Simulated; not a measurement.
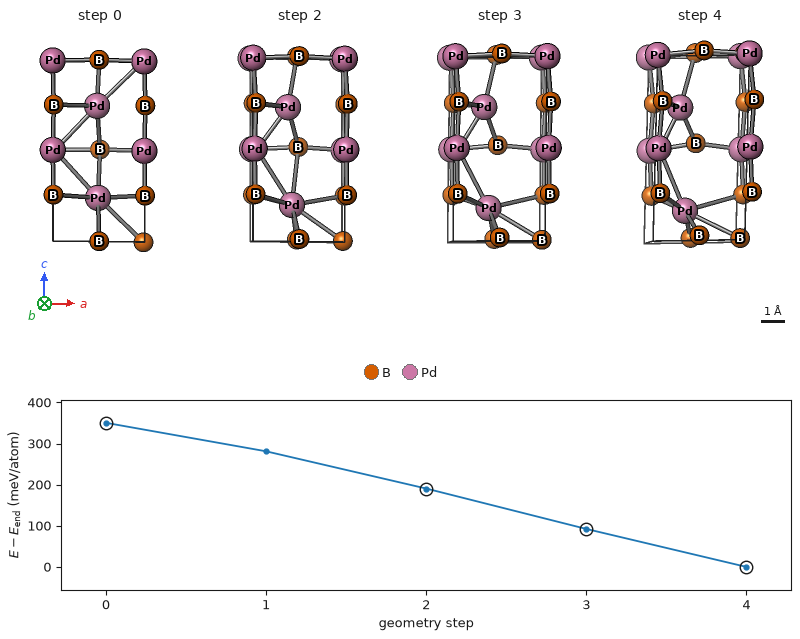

Frames of a relaxation of solid B₃Pd₂ (a generated structure, set up in P1) (coarse preliminary run), marked on the history of the run. A ball-and-stick model of the cell of the calculation, seen along the b axis.

Computed with DFT PBE, scalar-relativistic, plane waves, PAW.

Input
```yaml
crystal:
  lattice:
    - [-4.0584366046, 0.0211028009, 0.0486697468]
    - [0.0486697468, 0.0013616545, -4.0773005375]
    - [0.0422056017, -8.0389372032, 0.002723309]
  atoms:
    - { symbol: B, position: [0.5039395905, -0.0068101542, 0.0015368864] }
    - { symbol: B, position: [0.5121564446, -0.0204555408, 0.5073564618] }
    - { symbol: B, position: [0.0079391054, 0.0045118302, 0.7518280381] }
    - { symbol: B, position: [0.0047897281, 0.0026600079, 0.2556278846] }
    - { symbol: B, position: [-0.0124258785, 0.5159358174, -0.0016443984] }
    - { symbol: B, position: [0.0189223807, 0.4965827221, 0.5000199608] }
    - { symbol: Pd, position: [-0.0042631789, -0.0072962137, -0.0051014707] }
    - { symbol: Pd, position: [-0.0030247905, 0.0067670096, 0.5022853443] }
    - { symbol: Pd, position: [0.4805970432, 0.5039117512, 0.7477275594] }
    - { symbol: Pd, position: [0.4913695555, 0.5041927703, 0.2403637337] }
basis:
  ecutwfc: 420
kpoints:
  mp_grid: { grid: [6, 6, 4] }
hamiltonian:
  xc: pbe
scf:
  occupations: { method: gaussian, width: 0.2 }
  lower_state_search: "off"
output:
  forces: true
  stress: true
  eigenvalues: true
relax:
  adjacent_minimum: "off"
  f_tol: 0.025
  max_steps: 60
  cell: { stress_tol: 0.25 }
```

Launched with:
```bash
dft run input.yaml --threads 1 --pin off --max-ram 2048MiB --backend cpu --events-out ev --progress --plain --runs-dir out
```

**What happens along the run?**

The run was cut off at its time limit before the relaxation converged, so the last structure is only a point on the way. Over 4 geometry steps the energy falls by 351 meV per atom. The largest force component goes from 1.6 to 0.7 eV/Å. The pressure goes from 0.28 to 2.25 GPa. The largest move relative to the cell is that of Pd9, 0.82 Å roughly along [−2 1 0]. By element the largest moves are Pd 0.82 Å, B 0.40 Å. Cell: a 4.059 → 4.091 Å (+0.8 %), b 4.078 → 4.104 Å (+0.6 %), c 8.039 → 8.196 Å (+2.0 %), α 90.0° → 93.4°, β 90.6° → 87.5°, γ 91.4° → 102.5°. Volume +0.8 %. Near-neighbour distances that change, for instance: B5–Pd9 2.864 → 3.817 Å, B5–Pd10 2.809 → 2.061 Å, B3–Pd9 2.835 → 2.186 Å, B1–Pd10 2.769 → 2.129 Å. Bond angles that change, for instance: B3–Pd9–B6 62.6° → 84.5°, B2–Pd8–B6 83.2° → 61.5°, Pd8–B2–Pd9 95.3° → 116.3°. The space group stays P1 (No. 1). The run took 5.5 min on 1 thread of Arm Neoverse V2, on a shared host, peak memory 0.61 GiB. From step 0 to 2: Pd10 moves most (0.40 Å), volume +0.1 %, energy −160 meV per atom. From step 2 to 3: Pd9 moves most (0.21 Å), volume +1.0 %, energy −98.3 meV per atom. From step 3 to 4: Pd9 moves most (0.21 Å), volume −0.3 %, energy −92.4 meV per atom.
